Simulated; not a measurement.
The calculation's input:

```
crystal:
  periodic: [false, false, false]
  atoms:
    - { symbol: Si, position_ang: [-0.168881, -0.504543, -0.902231] }
    - { symbol: C, position_ang: [1.418046, 0.081094, 1.67146] }
    - { symbol: H, position_ang: [0.353563, -0.15354, 1.629471] }
    - { symbol: H, position_ang: [1.90127, -0.660201, 2.307853] }
    - { symbol: H, position_ang: [1.535483, 1.076856, 2.097618] }
    - { symbol: H, position_ang: [1.896573, 0.0503, 0.681441] }
    - { symbol: Si, position_ang: [-1.078424, 1.734348, -0.817165] }
    - { symbol: H, position_ang: [-2.482385, 1.650665, -1.309931] }
    - { symbol: H, position_ang: [-1.102285, 2.291255, 0.560399] }
    - { symbol: H, position_ang: [-0.333473, 2.682165, -1.684851] }
    - { symbol: H, position_ang: [-1.220789, -0.999798, 0.069937] }
basis:
  gaussian: { orbitals: def2-SVP }
hamiltonian:
  xc: hf
relax:
  f_tol: 0.03
  max_steps: 50
output:
  orbitals: {}
```

Run with:

```sh
dft run input.yaml --threads 1 --pin off --max-ram 2048MiB --backend cpu --events-out ev --progress --plain --runs-dir out
```

The fields are those of the run's last geometry, not of the input's.

These are results of RHF/def2-SVP, not measurements.

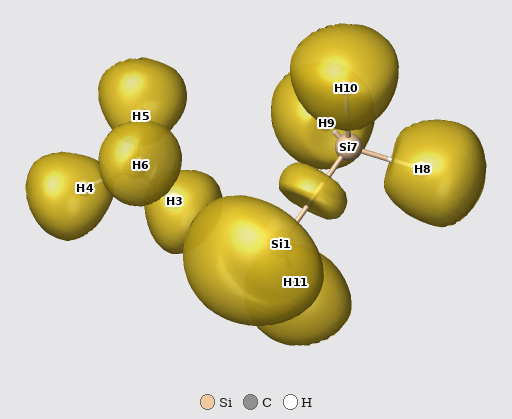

H$_{4}$Si$_{2}$···CH$_{4}$. Isosurface of the ELF at 0.9 (yellow), seen at a tilt. Core shells and regions of very low density are left out.

### What do the ELF domains correspond to?

The ELF exceeds this value in one region between bonded Si–Si atoms (shared pairs), eight regions around hydrogen nuclei and one lobe on Si, pointing away from the bonds (lone pairs).

Values along some short contacts:
C2···Si1 (3.87 Å): the ELF dips to about 0 between them: a non-bonded, intermolecular contact. Si–Si (2.42 Å): the ELF peaks at about 1 between the atoms; localised, covalent bonding.

The run behind this (11 atoms in its input) took 12 s of wall time on one thread of Arm Neoverse V1, with a peak memory of 0.16 GiB. The host was shared, and the program was a development build.
